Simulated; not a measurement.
**AlH3S···H2O: density, localisation and related maps**

Input

```
crystal:
  periodic: [false, false, false]
  atoms:
    - { symbol: Al, position_ang: [0.0, 0.0, 0.0] }
    - { symbol: O, position_ang: [0.0, 0.0, 2.13] }
    - { symbol: H, position_ang: [-0.9095, -0.2814, 2.4671] }
    - { symbol: H, position_ang: [1.351, 0.0, -0.78] }
    - { symbol: H, position_ang: [-1.351, 0.0, -0.78] }
    - { symbol: S, position_ang: [0.1147, 2.4267, 0.8072] }
    - { symbol: H, position_ang: [0.6673, 2.4659, 2.093] }
    - { symbol: H, position_ang: [0.0596, 1.2609, 1.9536] }
basis:
  gaussian: { orbitals: cc-pVDZ }
hamiltonian:
  xc: pbe0
  dispersion: d4
relax:
  f_tol: 0.15
  max_steps: 25
  restrain:
    - { distance: [0, 5], at: 2.26, k: 30.0 }
    - { distance: [7, 1], at: 1.01, k: 30.0 }
    - { distance: [0, 1], at: 2.98, k: 30.0 }
    - { distance: [7, 5], at: 2.6, k: 30.0 }
output:
  orbitals: {}
```

Launched as:

```sh
dft run input.yaml --threads 1 --pin off --max-ram 2048MiB --backend cpu --events-out ev --progress --plain --runs-dir out
```

The fields are those of the run's last geometry, not of the input's.

Not at a stationary point (largest force 1.0 eV/Å).

These are results of RKS PBE0-D4/cc-pVDZ, not measurements.

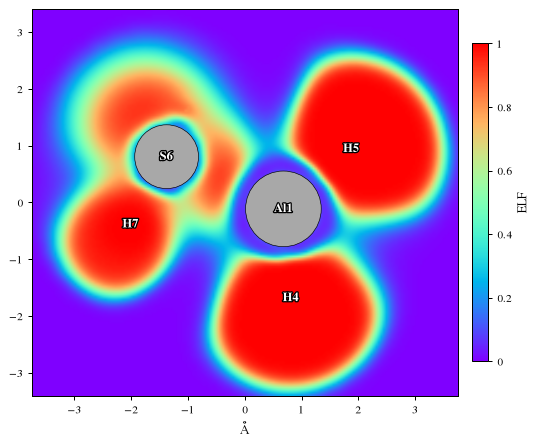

Figure 1. Electron localisation function on the plane of atoms H5, Al1 and S6. Grey discs cover the atomic cores.

Q: Read the bonding off the picture.

A: The plane passes through Al, H and S nuclei. Al–S (2.25 Å): the ELF peaks at about 0.90 in the valence shell of S, 1.0 Å from its nucleus, and is about 0.90 at the midpoint. S–H (1.36 Å): the ELF climbs to about 1 towards the hydrogen, as it does in any bond to H. Al–H (1.59 Å): the ELF climbs to about 1 towards the hydrogen. The ELF also peaks beside S6, away from the bonds: lone-pair regions.

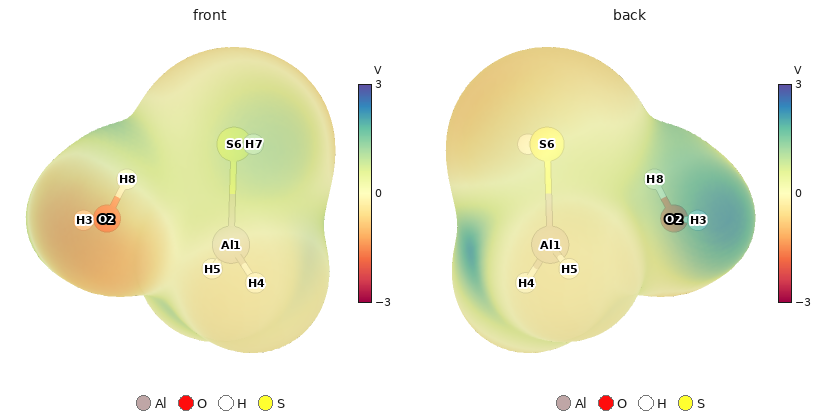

Figure 2. The molecular electrostatic potential painted on the density surface at 0.001 e/bohr³, seen from the front and from behind; red is negative and blue positive.

Q: Which sites attract a positive test charge, and which a negative one?

A: A positive charge is drawn to the negative regions and a negative charge to the positive ones. The most negative region (about −1.2 V) lies over O2, the most positive (about +2.1 V) over H3. O2 is the likeliest acceptor of a hydrogen bond.

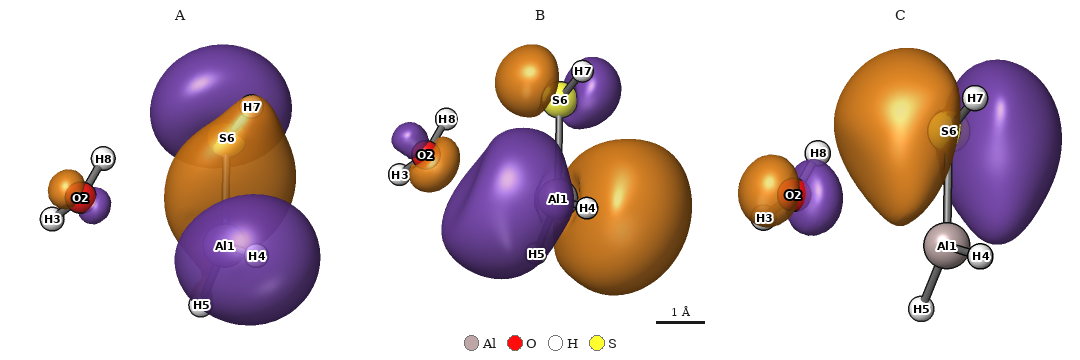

Figure 3. Three frontier orbitals at ±0.08 Å⁻³ᐟ² (orange and purple are the two phases), in no order.

Q: Order the three orbitals by energy and name them.

A: A is the HOMO−1 (−8.44 eV). Its weight (Hirshfeld) is mainly on S6 (about 50 %), H4 (about 25 %) and Al1 (about 20 %). C is the HOMO (−7.60 eV). Its weight (Hirshfeld) is mainly on S6 (about 80 %); largely a lone pair of S6. B is the LUMO (−0.96 eV). By Hirshfeld shares it lies mainly on Al1 (about 70 %) and S6 (about 10 %).

Q: What is the HOMO–LUMO gap?

A: 6.64 eV between the orbital energies.

Time and hardware: the PBE0-D4/cc-pVDZ relaxation behind this (8 atoms in its input) took 14 s of wall time on one thread of AMD EPYC 9R45 (Zen 5), with a peak memory of 0.15 GiB. The host was shared, so the time is rough. The program was a development build.
